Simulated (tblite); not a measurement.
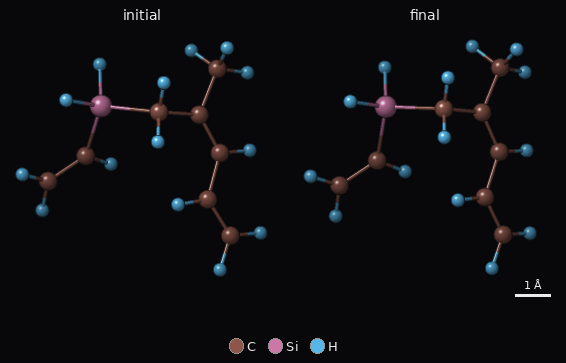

The structure of C₈H₁₄Si before (left) and after (right) a relaxation, at one scale.

A ball-and-stick model, seen face on.

Method: tblite 0.8.0, GFN2-xTB geometry optimisation, gas phase. 

Summarise the run.

Answer. The largest moves after the best rigid fit, 0.44 Å, are those of H atoms. By element the largest moves are H 0.44 Å, C 0.31 Å, Si 0.06 Å. Among the contacts that change: C–Si 1.838 → 1.880 Å, C–C 1.521 → 1.491 Å, C–Si 1.888 → 1.918 Å, H–Si 1.493 → 1.468 Å. Among the angles between lasting bonds that change: C–C–Si 116.1° → 111.6°, Si–C–H 113.4° → 117.0°, C–Si–C 112.4° → 109.7°. Over 97 geometry steps the energy falls by 3.18 kcal/mol.

Timing: the GFN2-xTB geometry optimisation behind this (23 atoms in its input) needed 0.74 s (wall time) on one thread of Intel Xeon 6975P-C, with a peak memory of 0.18 GiB. The host was shared with other jobs, which can slow a run.
